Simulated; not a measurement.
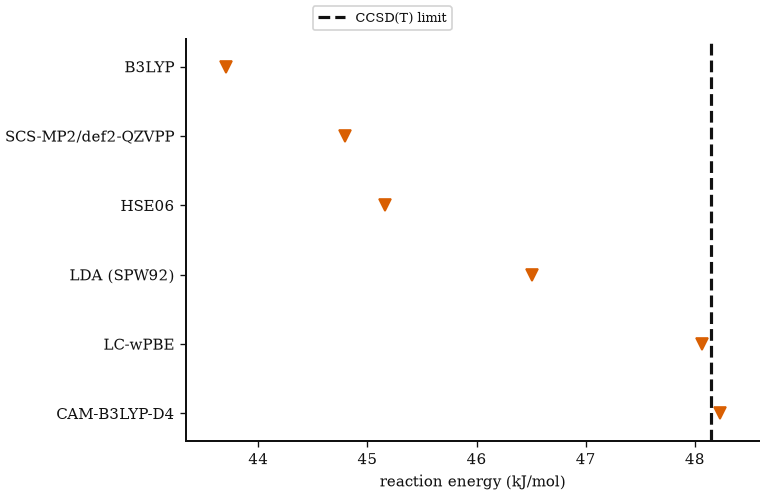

Electronic reaction energy of CH₉N₃Si (C[Si](N)(N)N) + CH₄S (CS) → SiN₃H₇ (N[SiH](N)N) + C₂H₆S (CSC) (SMILES in brackets) at several levels (functionals in def2-TZVPP unless a basis is named), isolated molecules at PBE0-D4 triple-zeta geometries, minima by their frequencies, no zero-point or thermal terms. The line is frozen-core CCSD(T) at the basis limit (MP2 extrapolated from triple and quadruple zeta, plus CCSD(T) less MP2 in a smaller set). No dispersion term is added to B3LYP, HSE06 and LC-wPBE. The distance of SCS-MP2/def2-QZVPP to the limit includes basis error.

### What range do the values span, the line included?

From 43.7 kJ/mol (B3LYP) to 48.2 kJ/mol (CAM-B3LYP-D4).

### What do zero-point energy and temperature add?

Zero-point change 3.3 kJ/mol; at 298.15 K and 1 bar the CCSD(T) limit plus thermal terms gives an enthalpy of reaction of 49.9 and a free energy of 52.1 kJ/mol (harmonic PBE0-D4 modes, ideal gas).
